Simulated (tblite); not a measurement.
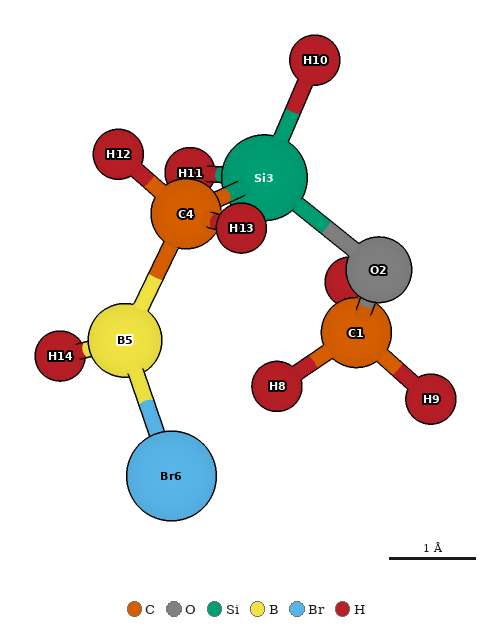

Fig. 1: The structure as given in the input (ball-and-stick view, seen at a tilt; atoms are numbered from 1 in the order of the input).

**Run report: C₂H₈BBrOSi, geometry relaxation (part 1 of 4)**

C₂H₈BBrOSi, computed with IPEA1-xTB, R-SCC (tblite 0.8.0).

The geometry: force field.

### Output
```
Step[ FC]     Time          Energy          fmax
BFGSLineSearch:    0[  0] 20:06:47     -585.595367       5.2686
BFGSLineSearch:    1[  2] 20:06:47     -586.433421       1.7957
BFGSLineSearch:    2[  4] 20:06:47     -586.623785       1.0058
BFGSLineSearch:    3[  6] 20:06:47     -586.696888       0.8136
BFGSLineSearch:    4[  8] 20:06:47     -586.786985       0.7768
BFGSLineSearch:    5[ 10] 20:06:47     -586.858951       0.9357
BFGSLineSearch:    6[ 12] 20:06:47     -586.941947       1.1562
BFGSLineSearch:    7[ 14] 20:06:47     -587.019899       1.0272
BFGSLineSearch:    8[ 15] 20:06:47     -587.123389       1.8244
BFGSLineSearch:    9[ 17] 20:06:47     -587.221026       1.1187
BFGSLineSearch:   10[ 19] 20:06:47     -587.321834       1.1799
BFGSLineSearch:   11[ 21] 20:06:47     -587.376940       0.8940
BFGSLineSearch:   12[ 23] 20:06:47     -587.433619       0.7484
BFGSLineSearch:   13[ 25] 20:06:47     -587.461068       0.7520
BFGSLineSearch:   14[ 27] 20:06:47     -587.496774       0.6116
BFGSLineSearch:   15[ 29] 20:06:47     -587.512084       0.4100
BFGSLineSearch:   16[ 31] 20:06:47     -587.529422       0.5910
BFGSLineSearch:   17[ 33] 20:06:47     -587.552311       0.6206
BFGSLineSearch:   18[ 35] 20:06:47     -587.563279       0.3164
BFGSLineSearch:   19[ 37] 20:06:47     -587.571489       0.2958
BFGSLineSearch:   20[ 39] 20:06:47     -587.579237       0.2616
BFGSLineSearch:   21[ 40] 20:06:47     -587.584056       0.2320
BFGSLineSearch:   22[ 41] 20:06:47     -587.589547       0.1531
BFGSLineSearch:   23[ 42] 20:06:47     -587.592726       0.1188
BFGSLineSearch:   24[ 43] 20:06:47     -587.597261       0.1144
BFGSLineSearch:   25[ 44] 20:06:47     -587.602717       0.1907
BFGSLineSearch:   26[ 45] 20:06:47     -587.608685       0.1832
BFGSLineSearch:   27[ 46] 20:06:47     -587.614977       0.1008
BFGSLineSearch:   28[ 47] 20:06:47     -587.618401       0.1183
BFGSLineSearch:   29[ 48] 20:06:47     -587.620747       0.1237
BFGSLineSearch:   30[ 49] 20:06:47     -587.622410       0.0979
BFGSLineSearch:   31[ 51] 20:06:47     -587.623253       0.1559
BFGSLineSearch:   32[ 52] 20:06:47     -587.624697       0.1197
BFGSLineSearch:   33[ 54] 20:06:47     -587.626805       0.1671
BFGSLineSearch:   34[ 56] 20:06:47     -587.629492       0.1276
BFGSLineSearch:   35[ 58] 20:06:47     -587.634088       0.2602
BFGSLineSearch:   36[ 59] 20:06:47     -587.637613       0.2285
BFGSLineSearch:   37[ 60] 20:06:48     -587.641705       0.1122
BFGSLineSearch:   38[ 61] 20:06:48     -587.643131       0.0853
BFGSLineSearch:   39[ 62] 20:06:48     -587.644326       0.0757
BFGSLineSearch:   40[ 63] 20:06:48     -587.645386       0.0938
BFGSLineSearch:   41[ 64] 20:06:48     -587.646189       0.0520
BFGSLineSearch:   42[ 65] 20:06:48     -587.646718       0.0346
BFGSLineSearch:   43[ 67] 20:06:48     -587.647200       0.0510
BFGSLineSearch:   44[ 69] 20:06:48     -587.647970       0.1048
BFGSLineSearch:   45[ 71] 20:06:48     -587.649734       0.1139
BFGSLineSearch:   46[ 73] 20:06:48     -587.650991       0.0774
BFGSLineSearch:   47[ 75] 20:06:48     -587.652567       0.0917
BFGSLineSearch:   48[ 76] 20:06:48     -587.653097       0.0442
BFGSLineSearch:   49[ 78] 20:06:48     -587.653623       0.0846
BFGSLineSearch:   50[ 79] 20:06:48     -587.653933       0.0542
BFGSLineSearch:   51[ 80] 20:06:48     -587.654211       0.0286
BFGSLineSearch:   52[ 81] 20:06:48     -587.654350       0.0340
BFGSLineSearch:   53[ 82] 20:06:48     -587.654469       0.0172
converged: True after 53 steps
Energy: -13551.634108 kcal/mol
Dipole: 2.1358 D
Charges: [ 0.0429 -0.2194  0.2343 -0.0984 -0.0369 -0.055   0.056   0.0527  0.0546
 -0.0534 -0.0523  0.0508  0.0555 -0.0316]
Final positions (angstrom):
C     -0.650372    -0.788264     2.157630
O      0.182334    -0.671383     1.040250
Si     1.104810    -0.559835    -0.219419
C      0.619999     0.973499    -1.326651
B     -0.848852     0.858127    -1.819353
Br    -2.267048     1.513825    -0.685598
H     -0.726840    -1.833553     2.464230
H     -1.648821    -0.415774     1.918391
H     -0.246583    -0.206100     2.988759
H      2.466081    -0.347816     0.190193
H      1.027195    -1.755465    -1.010481
H      1.353693     1.012021    -2.145534
H      0.792368     1.854829    -0.689867
H     -1.170764     0.336689    -2.833950
largest displacement 1.1274 angstrom
```

### Trajectory as extended XYZ (Å, eV, eV/Å), 54 frames, from step=0 to step=53
```
14
Properties=species:S:1:pos:R:3:forces:R:3 step=0 energy=-585.59537
C    -0.5299   -0.9170    1.8503   -4.0471   2.6808   2.0476
O     0.4648    0.0073    1.5198    2.1944  -0.9551  -3.4808
Si    1.0814   -0.4186   -0.0427    1.6980  -0.2625   3.1825
C     0.7084    0.8845   -1.2924   -4.0083   1.0430   0.1215
B    -0.9403    0.8818   -1.4925    0.8790   2.0350   0.9454
Br   -2.0010    2.5339   -0.9998    1.3967  -2.1774  -0.5827
H    -0.1845   -1.9167    1.9372    0.1728  -1.1120   0.0629
H    -1.3684   -0.7903    1.0910    0.9109  -0.9061   1.1891
H    -0.9919   -0.5626    2.8658    0.9887  -1.0604  -2.0585
H     2.5828   -0.4659    0.0869   -1.4050  -0.0343  -0.0137
H     0.6237   -1.7394   -0.4529    0.1847   0.6387   0.2003
H     1.1348    0.6458   -2.2431    0.7048  -0.0124  -1.0788
H     0.9347    1.8941   -0.9558    0.7642   0.3264  -0.2015
H    -1.5274   -0.0661   -1.8432   -0.4338  -0.2037  -0.3332
14
Properties=species:S:1:pos:R:3:forces:R:3 step=1 energy=-586.43342
C    -0.5907   -0.8767    1.8811    1.3088  -1.0497  -0.5128
O     0.4978   -0.0071    1.4675   -0.1085  -1.3751  -1.0945
Si    1.1069   -0.4225    0.0051    0.8882   0.0587   0.7114
C     0.6482    0.9002   -1.2906   -1.0911   0.1830  -0.6719
B    -0.9271    0.9124   -1.4783   -0.5181  -0.1321  -0.0420
Br   -1.9800    2.5012   -1.0086    0.6825  -1.0142  -0.2097
H    -0.1819   -1.9334    1.9382   -1.0253   1.4719   0.0830
H    -1.3547   -0.8039    1.1089   -0.3439  -0.3496   0.2858
H    -0.9770   -0.5785    2.8349   -0.1393   0.3110   0.6212
H     2.5617   -0.4664    0.0867   -0.5471   0.0158   0.0665
H     0.6265   -1.7298   -0.4499    0.2686   0.6652   0.2468
H     1.1454    0.6456   -2.2593   -0.2272   0.2542   0.6372
H     0.9462    1.8990   -0.9588    0.5844   0.1526  -0.1917
H    -1.5339   -0.0692   -1.8482    0.2677   0.8084   0.0708
14
Properties=species:S:1:pos:R:3:forces:R:3 step=2 energy=-586.62378
C    -0.5767   -0.8895    1.8768   -0.1211   0.5262   0.0879
O     0.5016   -0.0357    1.4373   -0.3670  -0.8685   0.1733
Si    1.1284   -0.4221    0.0272    0.2909   0.1284  -0.9542
C     0.6167    0.9064   -1.3030    0.1343   0.2757   0.0817
B    -0.9346    0.9153   -1.4766   -0.2973  -0.5192  -0.2579
Br   -1.9633    2.4761   -1.0141    0.0516  -0.1130   0.0761
H    -0.2009   -1.9084    1.9399   -0.3463  -0.1054   0.1613
H    -1.3588   -0.8130    1.1175   -0.2204  -0.3417   0.3267
H    -0.9770   -0.5755    2.8411    0.2516   0.1644  -0.0489
H     2.5475   -0.4662    0.0879    0.2645   0.0470   0.1016
H     0.6321   -1.7154   -0.4447    0.2971   0.5230   0.1843
H     1.1430    0.6504   -2.2501   -0.2317   0.1322   0.4525
H     0.9593    1.9028   -0.9630    0.2632  -0.2379  -0.3171
H    -1.5300   -0.0543   -1.8478    0.0305   0.3887  -0.0673
14
Properties=species:S:1:pos:R:3:forces:R:3 step=3 energy=-586.69689
C    -0.5815   -0.8734    1.8808   -0.0351  -0.8126  -0.0177
O     0.4938   -0.0711    1.4308    0.4552  -0.1855  -0.4819
Si    1.1449   -0.4184    0.0072   -0.2026   0.4723  -0.2811
C     0.6080    0.9178   -1.3036   -0.0063  -0.2239   0.2173
B    -0.9447    0.9024   -1.4830    0.4175   0.2853   0.0706
Br   -1.9557    2.4635   -1.0139   -0.1542   0.1154   0.1410
H    -0.2163   -1.9065    1.9454   -0.4896   0.0963   0.2256
H    -1.3656   -0.8269    1.1312   -0.4921  -0.1524   0.0941
H    -0.9681   -0.5708    2.8389    0.0142   0.4387   0.4849
H     2.5504   -0.4647    0.0914    0.5556   0.0842   0.1114
H     0.6429   -1.6948   -0.4374    0.1817   0.1050  -0.0555
H     1.1360    0.6557   -2.2350   -0.0427   0.0103   0.0151
H     0.9718    1.8968   -0.9741    0.2108   0.2101  -0.1499
H    -1.5285   -0.0387   -1.8501   -0.4126  -0.4431  -0.3740
14
Properties=species:S:1:pos:R:3:forces:R:3 step=4 energy=-586.78698
C    -0.5983   -0.8832    1.8892    0.2687  -0.0505  -0.0050
O     0.5071   -0.1219    1.4008   -0.2371  -0.1774  -0.0235
Si    1.1555   -0.3921   -0.0318    0.6073   0.0544   0.4813
C     0.5965    0.9227   -1.2916    0.5575   0.1601  -0.2049
B    -0.9359    0.9011   -1.4871   -0.5656  -0.1092  -0.1359
Br   -1.9541    2.4541   -1.0068   -0.1937   0.1739   0.1464
H    -0.2552   -1.9061    1.9628   -0.2338  -0.5343   0.3324
H    -1.3951   -0.8519    1.1536   -0.4261   0.0681   0.0536
H    -0.9543   -0.5467    2.8539    0.0940   0.3790   0.1839
H     2.5805   -0.4590    0.1008   -0.0242   0.1882  -0.0085
H     0.6647   -1.6648   -0.4311    0.0531  -0.3788  -0.4145
H     1.1264    0.6622   -2.2179    0.0339  -0.1486  -0.2610
H     0.9964    1.8984   -0.9951   -0.0121   0.2879  -0.0028
H    -1.5471   -0.0419   -1.8710    0.0781   0.0872  -0.1415
14
Properties=species:S:1:pos:R:3:forces:R:3 step=5 energy=-586.85895
C    -0.6063   -0.8890    1.8993   -0.1239  -0.3717   0.0029
O     0.5096   -0.1714    1.3719   -0.7008  -0.1134   0.6095
Si    1.1952   -0.3680   -0.0367   -0.0021  -0.7663  -0.0600
C     0.6115    0.9356   -1.2907   -0.4590   0.0383  -0.2916
B    -0.9546    0.8977   -1.4958    0.4659   0.1459   0.0958
Br   -1.9619    2.4539   -0.9941   -0.1540   0.0415   0.0885
H    -0.2970   -1.9364    1.9937   -0.2975   0.1461   0.2924
H    -1.4390   -0.8696    1.1758    0.2574   0.1920   0.4894
H    -0.9367   -0.5097    2.8719    0.2620   0.1221  -0.3483
H     2.6033   -0.4450    0.1080    0.3056   0.2075   0.0410
H     0.6851   -1.6593   -0.4469    0.3334   0.0667  -0.4038
H     1.1216    0.6597   -2.2194    0.1204  -0.1188  -0.3917
H     1.0161    1.9143   -1.0125   -0.1385   0.2899  -0.0354
H    -1.5597   -0.0421   -1.8961    0.1311   0.1202  -0.0889
14
Properties=species:S:1:pos:R:3:forces:R:3 step=6 energy=-586.94195
C    -0.6216   -0.9138    1.9111   -0.5218   0.1547   0.7275
O     0.4827   -0.2317    1.3652    0.4313   0.0092  -0.7094
Si    1.2387   -0.3746   -0.0447   -0.9809  -0.3294   0.5159
C     0.6065    0.9513   -1.3021    0.3931   0.1189  -0.2263
B    -0.9530    0.9018   -1.5008   -0.0339   0.1436   0.0072
Br   -1.9775    2.4555   -0.9758    0.0529  -0.2685  -0.0062
H    -0.3578   -1.9633    2.0416   -0.1166  -0.0510   0.2827
H    -1.4771   -0.8811    1.2228    0.1509   0.1624   0.2482
H    -0.9053   -0.4623    2.8771    0.1319  -0.2728  -0.4778
H     2.6434   -0.4199    0.1181    0.2673   0.2185   0.0845
H     0.7231   -1.6500   -0.4825    0.4089  -0.0232  -0.4641
H     1.1217    0.6515   -2.2390   -0.1373   0.0733   0.1083
H     1.0323    1.9457   -1.0336   -0.4737  -0.4213  -0.2205
H    -1.5689   -0.0382   -1.9287    0.4277   0.4854   0.1300
14
Properties=species:S:1:pos:R:3:forces:R:3 step=7 energy=-587.01990
C    -0.6417   -0.9404    1.9418   -0.2311   0.9977  -0.0792
O     0.4686   -0.2895    1.3376   -0.1746  -0.3464  -0.0201
Si    1.2445   -0.3900   -0.0386    0.1675   0.2832  -0.1515
C     0.6227    0.9682   -1.3223   -0.5010  -0.4226   0.3649
B    -0.9569    0.9060   -1.5075    0.6343   0.5822   0.1973
Br   -1.9918    2.4500   -0.9579    0.1473  -0.3760  -0.0330
H    -0.4221   -1.9851    2.0967    0.1484  -0.3844   0.3238
H    -1.5117   -0.8854    1.2731    0.1811   0.0908   0.2102
H    -0.8739   -0.4237    2.8725   -0.0672  -0.2359   0.1177
H     2.6920   -0.3886    0.1307   -0.7038   0.1829   0.0123
H     0.7730   -1.6423   -0.5321    0.3160  -0.3607  -0.5822
H     1.1148    0.6470   -2.2496    0.1345   0.0275  -0.2268
H     1.0312    1.9604   -1.0613   -0.2756  -0.1888  -0.1627
H    -1.5616   -0.0157   -1.9544    0.2243   0.1503   0.0292
14
Properties=species:S:1:pos:R:3:forces:R:3 step=8 energy=-587.12339
C    -0.6642   -0.9421    1.9808   -0.7785  -1.0874   1.2409
O     0.4231   -0.4361    1.2814    0.2886  -0.0974  -0.3043
Si    1.2582   -0.3852   -0.0492    0.6754  -0.6468  -0.5626
C     0.6361    0.9554   -1.3345   -0.1028   0.2552   0.2584
B    -0.9173    0.9562   -1.5090   -0.3105  -0.8020  -0.3670
Br   -2.0128    2.4137   -0.9220   -0.0216   0.2859   0.2168
H    -0.5495   -2.0436    2.2373    0.1833   1.6994  -0.2493
H    -1.5803   -0.8825    1.3831    0.1200   0.1433  -0.0466
H    -0.8276   -0.3548    2.8990    0.1261  -0.4202  -0.2306
H     2.7364   -0.3089    0.1584   -1.3983   0.0974  -0.0076
H     0.9015   -1.6614   -0.6842    0.5337   0.4626  -0.0877
H     1.1056    0.6428   -2.2778    0.1435  -0.1116  -0.1190
H     1.0032    1.9721   -1.1316    0.1937  -0.0750   0.1400
H    -1.5252    0.0449   -2.0030    0.3472   0.2965   0.1187
14
Properties=species:S:1:pos:R:3:forces:R:3 step=9 energy=-587.22103
C    -0.6923   -0.9611    2.0246    0.0993  -0.1338  -0.2887
O     0.4112   -0.4983    1.2525   -0.2758  -0.4062  -0.0461
Si    1.2808   -0.3896   -0.0712   -0.3289  -1.0687  -0.0342
C     0.6451    0.9487   -1.3261    0.0586   0.2694  -0.6209
B    -0.9028    0.9640   -1.5174   -0.5174  -0.2933  -0.0084
Br   -2.0252    2.4082   -0.8999    0.2884  -0.0256   0.0693
H    -0.5953   -2.0375    2.2946    0.2731   1.0446  -0.1195
H    -1.6095   -0.8754    1.4261    0.2102   0.0616   0.1218
H    -0.8077   -0.3350    2.9116    0.1223  -0.2469   0.0404
H     2.7164   -0.2707    0.1698   -0.8011   0.0799   0.0654
H     0.9697   -1.6681   -0.7584    0.5426   0.7214   0.1334
H     1.1069    0.6373   -2.2968   -0.1271   0.0336   0.4947
H     0.9919    1.9747   -1.1584    0.3855   0.0417   0.3025
H    -1.5019    0.0736   -2.0222    0.0701  -0.0775  -0.1097
14
Properties=species:S:1:pos:R:3:forces:R:3 step=10 energy=-587.32183
C    -0.7096   -0.9532    2.0248    1.1759   0.0454   0.0859
O     0.4065   -0.5247    1.2376   -0.7256  -0.3078   0.3285
Si    1.2638   -0.4268   -0.0823   -0.5353  -0.0633  -0.1515
C     0.6601    0.9427   -1.3356   -0.8165   0.6144   0.1061
B    -0.9065    0.9717   -1.5143   -0.1289  -0.8505  -0.2955
Br   -2.0200    2.4119   -0.8865    0.2374  -0.0121   0.0825
H    -0.5800   -2.0056    2.3121    0.0399   0.3470  -0.0869
H    -1.6098   -0.8634    1.4384   -0.4669   0.0866  -0.2515
H    -0.8012   -0.3462    2.9280    0.1246   0.0075  -0.1202
H     2.6543   -0.2512    0.1759    0.0452   0.0939   0.2253
H     1.0198   -1.6557   -0.7917    0.2516  -0.0222  -0.1704
H     1.1071    0.6342   -2.2902    0.1736  -0.0877  -0.1378
H     0.9976    1.9752   -1.1498    0.3945  -0.2415   0.2313
H    -1.4950    0.0619   -2.0378    0.2305   0.3905   0.1543
14
Properties=species:S:1:pos:R:3:forces:R:3 step=11 energy=-587.37694
C    -0.6996   -0.9436    2.0343   -0.0354  -0.2244  -0.8646
O     0.3963   -0.5433    1.2278   -0.6936  -0.1136   0.5380
Si    1.2360   -0.4433   -0.0872    0.0198   0.4247  -0.4048
C     0.6463    0.9550   -1.3323   -0.2031  -0.0920  -0.5354
B    -0.9068    0.9606   -1.5180   -0.3746  -0.3174  -0.1600
Br   -2.0120    2.4150   -0.8757    0.3091  -0.2453  -0.0169
H    -0.5680   -1.9882    2.3213   -0.0380  -0.0150  -0.0028
H    -1.6256   -0.8550    1.4378    0.4003  -0.0201   0.4179
H    -0.7929   -0.3524    2.9331    0.1594   0.4339   0.2275
H     2.6228   -0.2368    0.1861    0.0323   0.0830   0.2056
H     1.0548   -1.6536   -0.8179    0.0976  -0.2898  -0.2795
H     1.1142    0.6288   -2.2956   -0.1381   0.1416   0.5077
H     1.0115    1.9700   -1.1387    0.3194  -0.0492   0.2503
H    -1.4899    0.0577   -2.0463    0.1449   0.2838   0.1173
```

The tblite run behind this (14 atoms in its input) took 2.3 s (wall time) on one thread of Arm Neoverse N1. The host was shared, so the time is rough.
